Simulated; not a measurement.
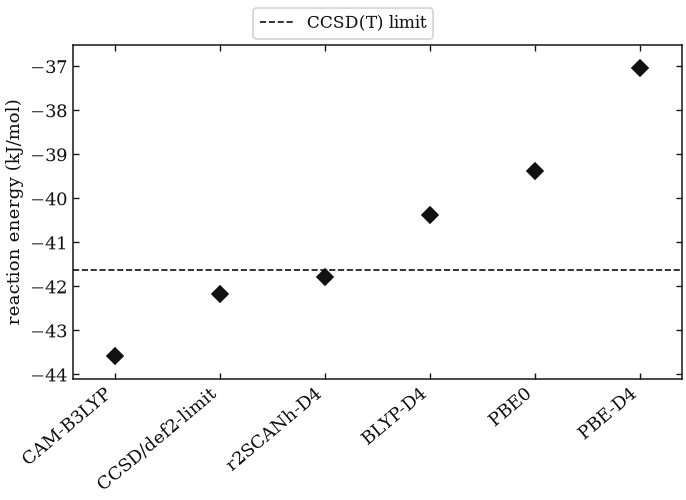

Electronic reaction energy of SiPH₅SO (O[SiH](P)S) + H₂S (S) → SiH₄S₂O (O[SiH](S)S) + PH₃ (P) (SMILES in brackets) at several levels (functionals in def2-TZVPP unless a basis is named), isolated molecules at PBE0-D4 triple-zeta geometries, minima by their frequencies, no zero-point or thermal terms. The line is frozen-core CCSD(T) at the basis limit (MP2 extrapolated from triple and quadruple zeta, plus CCSD(T) less MP2 in a smaller set). No dispersion term is added to CAM-B3LYP and PBE0.

Which level comes closest to the line (CCSD(T) limit), and which misses most?

Closest r2SCANh-D4 (−41.8 kJ/mol), against −41.6 kJ/mol; farthest PBE-D4 (−37.0 kJ/mol).

Give the values.

```csv
level,kJ/mol,less CCSD(T) limit
CAM-B3LYP,−43.6,−2.0
CCSD/def2-limit,−42.2,−0.5
r2SCANh-D4,−41.8,−0.2
BLYP-D4,−40.4,1.2
PBE0,−39.4,2.2
PBE-D4,−37.0,4.6
CCSD(T) limit,−41.6,0.0
```
